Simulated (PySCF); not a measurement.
# C4H10OS (diethyl sulfoxide): levels of theory compared

We compute a comparison of 6 runs (BLYP/6-31G*, M06-L/6-31G*, PBE/6-31G*, SVWN5/6-31G*, r2SCAN/6-31G*, CCSD(T)/6-31G*) of C4H10OS (diethyl sulfoxide). Input form: a Python script.

The calculation is run with PySCF 2.14.0.

1 further run of the same task is left out (set aside as unsound or not needed).

## Step 1: Starting point

C4H10OS has 16 atoms, charge 0, and is taken as a singlet. SMILES: `CCS(=O)CC`. The shape is that of a GFN2-xTB optimisation. This is one conformer, not always the lowest.

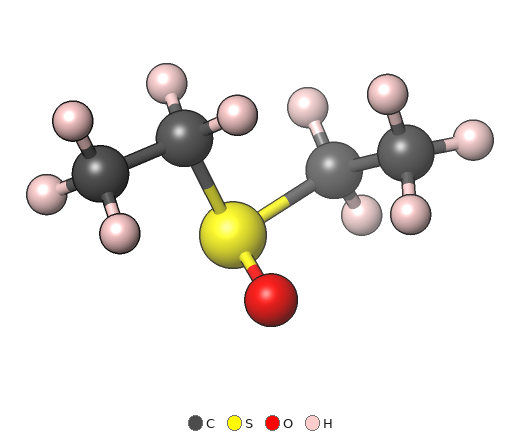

Viewed from a chosen angle; carbon dark grey, sulfur yellow, oxygen red, hydrogen pink.

## Step 2: A single-point energy at BLYP/6-31G(d) (spherical functions) (run 1)

calc.py reads:

```python
from pyscf import gto, dft

mol = gto.M(
    atom='''
C       -0.135970       0.219950       2.167370
C        0.499590      -0.917930       1.400420
S       -0.315530      -1.155210      -0.263640
O       -1.737210      -0.877860      -0.049380
C        0.376870       0.376870      -1.059870
C       -0.192910       0.481870      -2.460260
H        0.054640       0.125080       3.233710
H        0.240600       1.185580       1.837710
H       -1.213390       0.188610       2.004070
H        0.341300      -1.865150       1.915180
H        1.563250      -0.782870       1.221120
H        1.459600       0.270600      -1.068340
H        0.082210       1.231770      -0.456290
H        0.122640       1.406270      -2.940080
H        0.133810      -0.356750      -3.071120
H       -1.279500       0.469170      -2.410600
''',
    basis='6-31g*',
    charge=0,
    spin=0,
    verbose=3,
    max_memory=1860,
)

mf = dft.RKS(mol, xc='blyp')
mf.grids.level = 5
mf.conv_tol = 1e-10
mf.kernel()
if not mf.converged:
    mf = mf.newton().run(mf.mo_coeff, mf.mo_occ)

etot = mf.e_tot
print('E(%s) = %.9f' % ('BLYP', etot))
```

On the command line:

```console
$ OMP_NUM_THREADS=1 python calc.py
```

Standard output:

```text
converged SCF energy = -631.660597840042
E(BLYP) = -631.660597840
```

Wall time 56 s (1 thread of Intel Xeon at 2.70GHz, shared host); peak memory 0.6 GiB.

## Step 3: The energy at M06-L/6-31G(d) (spherical functions) (run 2)

job.py reads:

```python
from pyscf import gto, dft

molecule = gto.Mole()
molecule.atom = '''
C       -0.135970       0.219950       2.167370
C        0.499590      -0.917930       1.400420
S       -0.315530      -1.155210      -0.263640
O       -1.737210      -0.877860      -0.049380
C        0.376870       0.376870      -1.059870
C       -0.192910       0.481870      -2.460260
H        0.054640       0.125080       3.233710
H        0.240600       1.185580       1.837710
H       -1.213390       0.188610       2.004070
H        0.341300      -1.865150       1.915180
H        1.563250      -0.782870       1.221120
H        1.459600       0.270600      -1.068340
H        0.082210       1.231770      -0.456290
H        0.122640       1.406270      -2.940080
H        0.133810      -0.356750      -3.071120
H       -1.279500       0.469170      -2.410600
'''
molecule.verbose = 3
molecule.max_memory = 1860
molecule.basis = '6-31g*'
molecule.charge = 0
molecule.build()

myscf = dft.RKS(molecule, xc='m06-l')
myscf.conv_tol = 1e-10
myscf.grids.level = 5
myscf.kernel()
if not myscf.converged:
    myscf = myscf.newton().run(myscf.mo_coeff, myscf.mo_occ)

etot = myscf.e_tot
print('E = %.10f Eh' % etot)
```

On the command line:

```console
$ OMP_NUM_THREADS=1 python job.py
```

Standard output:

```text
converged SCF energy = -631.753447369211
E = -631.7534473692 Eh
```

It took 87 s on 1 thread of Intel Xeon at 2.70GHz, shared host; peak memory 0.65 GiB.

Runs 3 to 5 aren't shown in full; the table further down has their settings and results.

## Step 4: The energy at CCSD(T)/6-31G(d) (spherical functions) (run 6)

input.py reads:

```python
from pyscf import gto, scf, cc

mol = gto.Mole()
mol.atom = [
    ('C', (-0.135970, 0.219950, 2.167370)),
    ('C', (0.499590, -0.917930, 1.400420)),
    ('S', (-0.315530, -1.155210, -0.263640)),
    ('O', (-1.737210, -0.877860, -0.049380)),
    ('C', (0.376870, 0.376870, -1.059870)),
    ('C', (-0.192910, 0.481870, -2.460260)),
    ('H', (0.054640, 0.125080, 3.233710)),
    ('H', (0.240600, 1.185580, 1.837710)),
    ('H', (-1.213390, 0.188610, 2.004070)),
    ('H', (0.341300, -1.865150, 1.915180)),
    ('H', (1.563250, -0.782870, 1.221120)),
    ('H', (1.459600, 0.270600, -1.068340)),
    ('H', (0.082210, 1.231770, -0.456290)),
    ('H', (0.122640, 1.406270, -2.940080)),
    ('H', (0.133810, -0.356750, -3.071120)),
    ('H', (-1.279500, 0.469170, -2.410600)),
]
mol.max_memory = 1860
mol.verbose = 3
mol.basis = '6-31g*'
mol.charge = 0
mol.spin = 0
mol.build()

hf = scf.RHF(mol)
hf.conv_tol = 1e-10
hf.kernel()
if not hf.converged:
    hf = hf.newton().run(hf.mo_coeff, hf.mo_occ)

mycc = cc.CCSD(hf, frozen=10)
mycc.kernel()
e_t = mycc.ccsd_t()
e_final = mycc.e_tot + e_t
print('Final energy', e_final)
```

On the command line:

```console
$ OMP_NUM_THREADS=1 python input.py
```

Standard output:

```text
converged SCF energy = -629.601128856559
E(CCSD) = -630.4961775696229  E_corr = -0.8950487130635888
CCSD(T) correction = -0.0271913408951262
Final energy -630.523368910518
```

Run time: 2.2 min. Hardware: 1 thread of Intel Xeon at 2.70GHz, shared host; peak memory 0.91 GiB.

## Step 5: All runs side by side

| run | level | integration grid | frozen core orbitals | energy (Eh) | dipole moment (D) of the reference | HOMO energy (eV) | LUMO energy (eV) | wall time |
| --- | --- | --- | --- | --- | --- | --- | --- | --- |
| 1 | BLYP/6-31G* (spherical functions) | 5 | – | -631.660598 | 3.17 | -4.73 | 0.59 | 56 s |
| 2 | M06-L/6-31G* (spherical functions) | 5 | – | -631.753447 | 3.24 | -5.20 | 0.65 | 87 s |
| 3 | PBE/6-31G* (spherical functions) | 5 | – | -631.312092 | 3.17 | -4.89 | 0.44 | 53 s |
| 4 | SVWN5/6-31G* (spherical functions) | 5 | – | -628.375271 | 3.24 | -5.02 | 0.25 | 32 s |
| 5 | r2SCAN/6-31G* (spherical functions) | 5 | – | -631.623259 | 3.32 | -5.21 | 0.62 | 84 s |
| 6 | CCSD(T)/6-31G* (spherical functions) | – | 10 | -630.523369 | 3.97 | -9.62 | 5.17 | 2.2 min |

## Step 6: Outcome

| quantity | value |
| --- | --- |
| run 6: total energy | -630.52337 Eh |
| run 6: dipole moment (Hartree–Fock density) | 3.97 D |
| run 6: HOMO energy (Hartree–Fock orbitals) | -9.62 eV |
| run 6: LUMO energy (Hartree–Fock orbitals) | 5.17 eV |
| run 6: HOMO–LUMO gap (Hartree–Fock orbitals) | 14.79 eV |
| run 6: correlation energy (10 core orbitals frozen) | -922.2 mEh |
| run 6: (T) correction | -27.19 mEh |
| run 6: T1 diagnostic | 0.014 |

In words: Over runs 1, 2, 3, 4, 5 the dipole moment (its size) runs from 3.17 D (PBE/6-31G*) to 3.32 D (r2SCAN/6-31G*). Over runs 1, 2, 3, 4, 5 the HOMO–LUMO gap runs from 5.27 eV (SVWN5/6-31G*) to 5.85 eV (M06-L/6-31G*). Totals of different functionals can't be ranked against each other. All runs together took 7.4 min, the longest 2.2 min.
